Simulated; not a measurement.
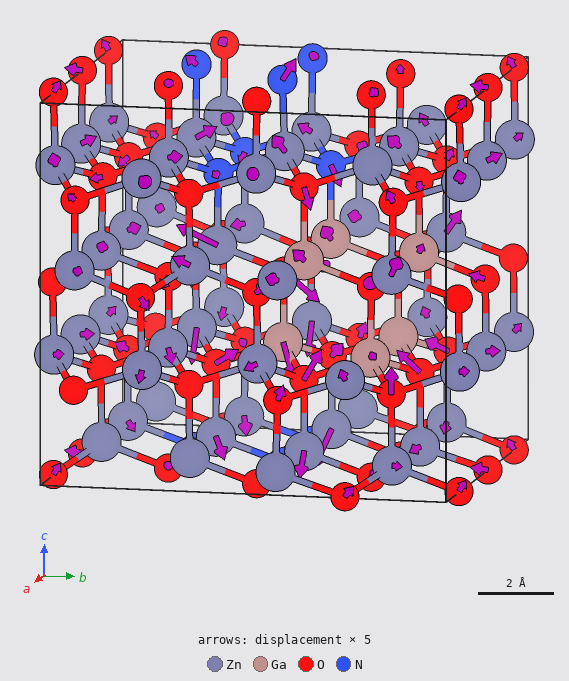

A relaxation of solid Zn42Ga6O42N6 (a generated structure). The starting structure is drawn; purple arrows show the displacements (the part carried along by the change of the cell is left out), 5 times their true length.

A ball-and-stick model of the cell of the calculation (origin shifted), seen slightly off an axis.

Computed with an electronic-structure code, DFT, PBEsol, PAW, plane waves. (plane-wave cutoff 420 eV; k-point mesh 1 × 1 × 1; mesh shifted by (0.25, 0.25, 0.25); no spin polarisation; cell relaxed at fixed alpha, beta, gamma; force threshold 0.03 eV/Å; at most 80 steps)

**Describe the change and its energy.**

The energy falls by 63.2 meV per atom in 7 accepted moves (9 points after the start). The largest force component goes from 3.3 to 0.024 eV/Å. Pressure: 1.58 GPa at the start and 0.00 GPa at the end. The SCF was repeated twice at an unchanged geometry on a basis and grid sized afresh for the cell, which shifted the energy by 0.7 meV per atom at most. The largest moves relative to the cell, 0.26 Å, are those of Zn and O atoms. Largest moves by element: O 0.26 Å, Zn 0.26 Å, Ga 0.21 Å, N 0.15 Å. Cell: a 9.673 → 9.752 Å (+0.8 %), b 11.169 → 11.240 Å (+0.6 %), c 10.422 → 10.400 Å (−0.2 %). Volume +1.2 %. Near-neighbour distances that change, for instance: O–Zn 1.949 → 2.462 Å, O–Zn 1.940 → 2.271 Å, O–Zn 2.009 → 2.324 Å, O–Zn 1.974 → 2.236 Å. Among the angles between lasting bonds that change: N–Zn–N 110.1° → 125.3°, O–Ga–O 111.5° → 96.6°, O–Zn–O 108.0° → 93.3°. The space group stays P1 (No. 1). Cost: 27 s on 1 × NVIDIA H100 80GB HBM3 with 4 threads of AMD EPYC 7R13 Processor, peak memory 1.6 GiB.
